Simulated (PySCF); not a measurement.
## NMR shielding calculation, with input and output: C6H5Cl

System: C6H5Cl.
Method: GIAO PBE0/pcSseg-1 NMR shielding, non-relativistic, gas phase (PySCF 2.14.0).

The geometry comes from this level: GFN2-xTB. Figures and captions count atoms from 1; the log counts them from 0 in places.

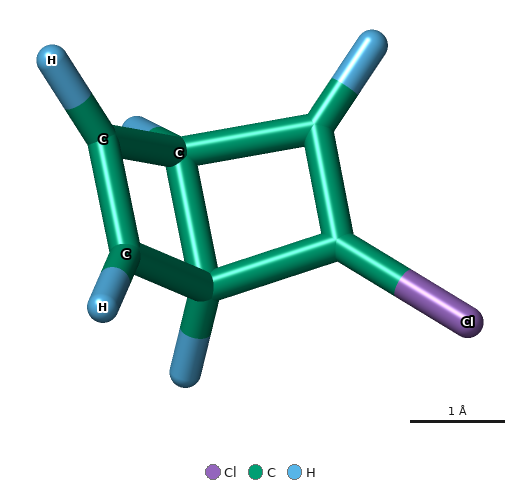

*The input geometry (stick view, seen at a tilt).*

**Input**
```
{"job": {"kind": "nmr", "xc": "PBE0", "basis": "pcSseg-1"}, "charge": 0, "multiplicity": 1}
Cl     2.871449    -0.183449     0.903353
C      1.398621    -0.001100     0.069599
C      0.862508     0.949084    -0.694063
C     -0.436101     0.189640    -0.868035
C     -1.422015     0.383189     0.265344
C     -0.877400    -0.553532     1.033897
C      0.196892    -0.914600     0.030943
H      1.173473     1.917649    -1.030641
H     -0.802830     0.008722    -1.870809
H     -2.231063     1.079932     0.374325
H     -1.060700    -0.927662     2.022595
H      0.328365    -1.948557    -0.262536
```

The first line tells a small driver script what to run in PySCF; the rest is the geometry in Å.

Hardware: 1 CPU thread, shared host.

Launch command:
```bash
OMP_NUM_THREADS=1 python <driver script> task.json out
```

**Log**
```
coarse grid: 11240 points
cycle   1  E = -691.1719150347  dE =  1.385e+00  |g| = 3.474e-01  |ddm| = 3.403e+00
cycle   2  E = -691.1589264593  dE =  1.299e-02  |g| = 4.286e-01  |ddm| = 7.107e-01
cycle   3  E = -691.2009209826  dE = -4.199e-02  |g| = 1.019e-01  |ddm| = 4.249e-01
cycle   4  E = -691.2032685167  dE = -2.348e-03  |g| = 4.060e-02  |ddm| = 1.312e-01
cycle   5  E = -691.2036414027  dE = -3.729e-04  |g| = 1.255e-02  |ddm| = 4.542e-02
cycle   6  E = -691.2036773483  dE = -3.595e-05  |g| = 3.225e-03  |ddm| = 1.413e-02
cycle   7  E = -691.2036795293  dE = -2.181e-06  |g| = 1.267e-03  |ddm| = 3.654e-03
final grid: 105856 points
cycle   8  E = -691.2470405813  dE = -3.147e-05  |g| = 7.953e-03  |ddm| = 3.897e-02
cycle   9  E = -691.2470306565  dE =  9.925e-06  |g| = 1.015e-02  |ddm| = 1.863e-02
cycle  10  E = -691.2470564487  dE = -2.579e-05  |g| = 1.033e-03  |ddm| = 1.069e-02
cycle  11  E = -691.2470566396  dE = -1.908e-07  |g| = 3.468e-04  |ddm| = 1.217e-03
cycle  12  E = -691.2470566674  dE = -2.786e-08  |g| = 9.921e-05  |ddm| = 3.635e-04
cycle  13  E = -691.2470566694  dE = -2.029e-09  |g| = 4.034e-05  |ddm| = 1.137e-04
cycle  14  E = -691.2470566698  dE = -3.620e-10  |g| = 1.245e-05  |ddm| = 4.525e-05
```

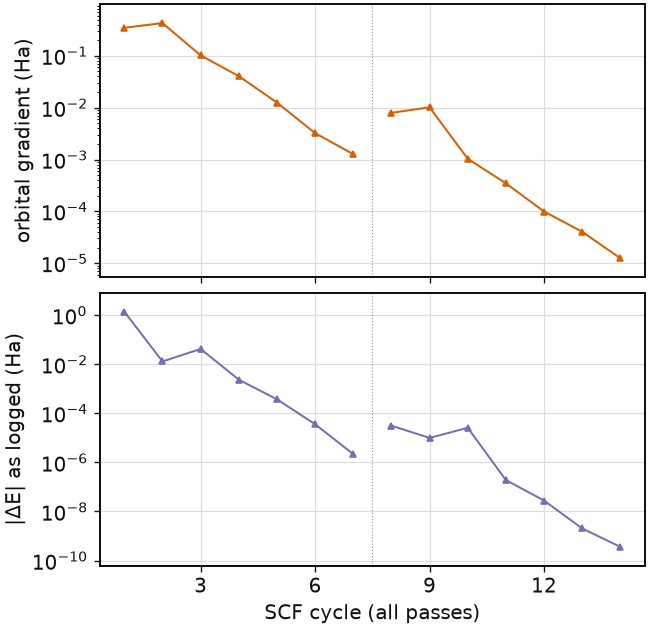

*Convergence of the self-consistent field: orbital gradient and size of the energy change against the SCF cycle. The dotted line marks the change from a coarse to the final integration grid.*

The first 7 cycles use a coarse grid, the final grid takes over at cycle 8, and the field converges after 14 cycles in all.

```
converged SCF energy = -691.2470566698

GIAO shielding tensors (ppm)
atom      isotropic    diamagn.    paramagn.     s11        s22        s33       span
  0 Cl     711.519    1145.881    -434.361    476.781    711.462    946.315    469.534
  1 C       28.861     253.014    -224.153    -77.828     44.429    119.984    197.812
  2 C       41.405     248.748    -207.344    -60.189     40.280    144.123    204.312
  3 C      139.351     248.520    -109.169    111.537    145.815    160.702     49.165
  4 C       33.358     251.676    -218.318    -83.917     26.615    157.376    241.293
  5 C       33.690     251.148    -217.458    -81.584     21.882    160.773    242.357
  6 C      127.258     247.354    -120.096    105.611    127.706    148.457     42.847
  7 H       25.252      31.114      -5.862     23.331     24.579     27.845      4.515
  8 H       27.820      29.716      -1.896     25.391     26.509     31.560      6.169
  9 H       24.837      30.760      -5.923     23.102     24.924     26.486      3.384
 10 H       24.694      30.723      -6.029     22.643     25.332     26.108      3.465
 11 H       27.769      29.949      -2.180     25.631     26.947     30.730      5.099
```

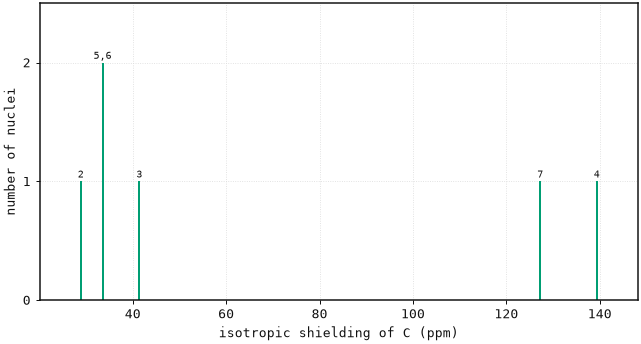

*Isotropic shieldings of the carbon nuclei in this fixed geometry, labelled by atom number; shielding grows to the right, so chemical shift grows to the left.*

The least shielded is C2 (28.9 ppm), the most shielded C4 (139.4 ppm).

**Key numbers**

```json
{"quantity": "outcome", "value": "converged"}
{"quantity": "total energy", "value": "−691.247057 hartree"}
{"quantity": "HOMO", "value": "−6.99 eV"}
{"quantity": "LUMO", "value": "−0.61 eV"}
{"quantity": "dipole moment", "value": "1.58 D"}
{"quantity": "isotropic shielding, Cl", "value": "711.5 ppm"}
{"quantity": "isotropic shielding, C", "value": "28.9 to 139.4 ppm"}
{"quantity": "isotropic shielding, H", "value": "24.7 to 27.8 ppm"}
{"quantity": "wall time", "value": "15 s"}
{"quantity": "peak memory", "value": "0.71 GiB"}
```

Hardware used: one thread of Arm Neoverse V1. The machine was shared with other jobs.
